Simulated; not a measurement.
# Cl2Zn: the cost of one run

The runs use an electronic-structure code, Gaussian basis; PBE0-D4/def2-TZVP structures, single points in def2-TZVPP, no counterpoise correction.

Levels: SPW92, PBE-D4, BLYP-D4, r2SCAN-D4, B97M-V, PBE0-D4, B3LYP-D4, r2SCAN0-D4, BHLYP-D4, CAM-B3LYP-D4, wB97X-V, wB97M-V, B2PLYP, PBE-QIDH, RPA on PBE, Hartree-Fock, MP2, CCSD, CCSD(T).

Correlated methods freeze the cores. The 3s and 3p shells of Cu and Zn are frozen; filled d shells are correlated. B3LYP uses VWN-RPA correlation. B2PLYP carries no dispersion term here.

94 further runs of the same task are left out: 94 set aside as unsound or not needed. Runs told in other sessions of the task aren't counted.

**1. The system as given**

The complex: 8 atoms, charge 0, spin multiplicity 1.

Atoms are counted from 1 here; the program's logs count them from 0.

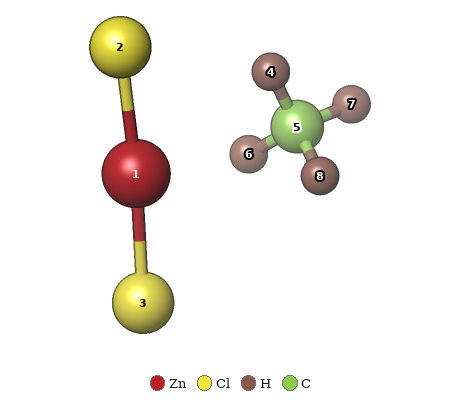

As it starts; zinc red, chlorine yellow, hydrogen brown, carbon green; atoms are numbered from 1 in the order of the file.

Coordinates:

```
atom    x (Å)    y (Å)    z (Å)
 Zn1  -1.2764  -0.6155  -1.3871
 Cl2  -0.9275  -2.6402  -1.0119
 Cl3  -1.7395   1.3579  -1.8863
  H4   0.7098  -0.7091   0.7656
  C5   0.7840   0.3761   0.8520
  H6  -0.1822   0.8048   1.1210
  H7   1.5046   0.6144   1.6341
  H8   1.1272   0.8115  -0.0874
```

Its parts: ZnCl₂ holds atoms 1, 2, 3; CH₄ holds atoms 4, 5, 6, 7, 8. Each part counts its atoms afresh in its own runs.

**2. Relaxing ZnCl₂ alone**

relax-a/in.yaml

```yaml
crystal:
  periodic: [false, false, false]
  atoms:
    - {symbol: Zn, position_ang: [-1.276445, -0.615476, -1.387078]}
    - {symbol: Cl, position_ang: [-0.927531, -2.640184, -1.011879]}
    - {symbol: Cl, position_ang: [-1.739505, 1.357870, -1.886348]}
basis:
  gaussian: {orbitals: def2-TZVP}
hamiltonian: {xc: pbe0, dispersion: d4}
relax: {f_tol: 0.005, max_steps: 200}
```

Started as:

```
dft run in.yaml --threads 8 --pin off --events-out ev --progress --plain --max-ram 19148MiB
```

**Question.** How long does this run take on 8 threads of Intel Xeon at 2.50GHz, shared host?

About 7 s.
